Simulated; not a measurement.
C$_{2}$H$_{6}$F$_{3}$NSi: single-point calculation

- system: C$_{2}$H$_{6}$F$_{3}$NSi
- method: UKS CCSD(T)/def2-mTZVP

The geometry comes from this level: PBE0-D4/def2-TZVP.

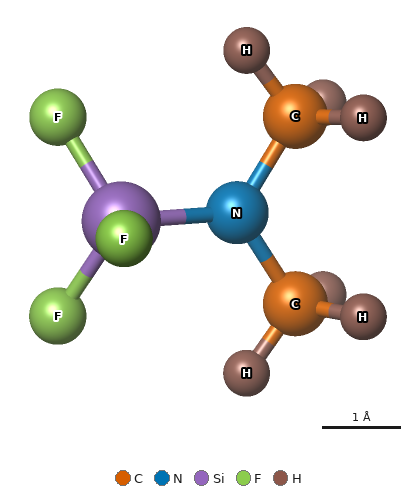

Fig. 1: The input geometry (ball-and-stick view, seen at a tilt). Bond lengths as drawn: C–H 1.09 to 1.10 Å, C–N 1.45 Å, F–Si 1.58 Å and N–Si 1.67 Å.

**Input**
```yaml
crystal:
  periodic: [false, false, false]
  atoms:
    - {symbol: C, position_ang: [-0.859056, -0.369624, 1.153662]}
    - {symbol: N, position_ang: [-0.009345, -0.119130, 0.009396]}
    - {symbol: C, position_ang: [1.331220, -0.648757, 0.137711]}
    - {symbol: Si, position_ang: [-0.443819, 0.933418, -1.216013]}
    - {symbol: F, position_ang: [0.326830, 0.569546, -2.542492]}
    - {symbol: F, position_ang: [-0.129736, 2.460807, -0.954970]}
    - {symbol: F, position_ang: [-1.999132, 0.863959, -1.465113]}
    - {symbol: H, position_ang: [-1.863705, 0.018929, 0.982014]}
    - {symbol: H, position_ang: [-0.943909, -1.447150, 1.335448]}
    - {symbol: H, position_ang: [-0.460884, 0.097132, 2.063253]}
    - {symbol: H, position_ang: [1.298084, -1.732885, 0.295448]}
    - {symbol: H, position_ang: [1.864534, -0.199288, 0.984655]}
    - {symbol: H, position_ang: [1.909419, -0.461858, -0.768100]}
basis:
  gaussian: {orbitals: def2-mTZVP}
magnetization: {spin_polarized: true, initial_magnetization: 0}
hamiltonian: {xc: {name: CCSD(T)}}
correlation: {electrons: all}
```

Command:
```bash
dft run in.yaml --threads 4 --pin off --events-out ev --progress --plain --max-ram 11315MiB
```

**What the program printed**
```
Error: YAML parse error: error: line 20 column 19: hamiltonian.xc: no functional is named "CCSD(T)"; the names, which are not case-sensitive, are SVWN5, SPW92, PBE, PBE0, PBEsol, revPBE, revPBE0, RPBE, rPW86-PBE, HSE06, wPBEh, LC-wPBE, HISS, HF, BLYP, B3LYP, B3LYP5, BHLYP, CAM-B3LYP, r2SCAN, r2SCANh, r2SCAN0, r2SCAN50, B97, wB97, wB97X, wB97X-V, B97M-V, wB97M-V, B2PLYP, B2GP-PLYP, PBE0-DH, PBE-QIDH
  --> <input>:20:19
   |
18 |   gaussian: {orbitals: def2-mTZVP}
19 | magnetization: {spin_polarized: true, initial_magnetization: 0}
20 | hamiltonian: {xc: {name: CCSD(T)}}
   |                   ^ hamiltonian.xc: no functional is named "CCSD(T)"; the names, which are not case-sensitive, are SVWN5, SPW92, PBE, PBE0, PBEsol, revPBE, revPBE0, RPBE, rPW86-PBE, HSE06, wPBEh, LC-wPBE, HISS, HF, BLYP, B3LYP, B3LYP5, BHLYP, CAM-B3LYP, r2SCAN, r2SCANh, r2SCAN0, r2SCAN50, B97, wB97, wB97X, wB97X-V, B97M-V, wB97M-V, B2PLYP, B2GP-PLYP, PBE0-DH, PBE-QIDH
21 | correlation: {electrons: all}
   |
```

**What the run reported**

| quantity | value |
| --- | --- |
| outcome | refused by the program |
| hardware | 4 threads of Arm Neoverse V1, 23 GiB of memory available, shared host |

**Diagnosis**

A setting was made wrong on purpose: method. The program refused the input: “YAML parse error: error: line 20 column 19: hamiltonian.xc: no functional is named "CCSD(T)" …”

The run behind this (13 atoms in its input) lasted 0.05 s of wall time on 4 threads of Arm Neoverse V1. The machine was shared with other jobs. The program was a development build.
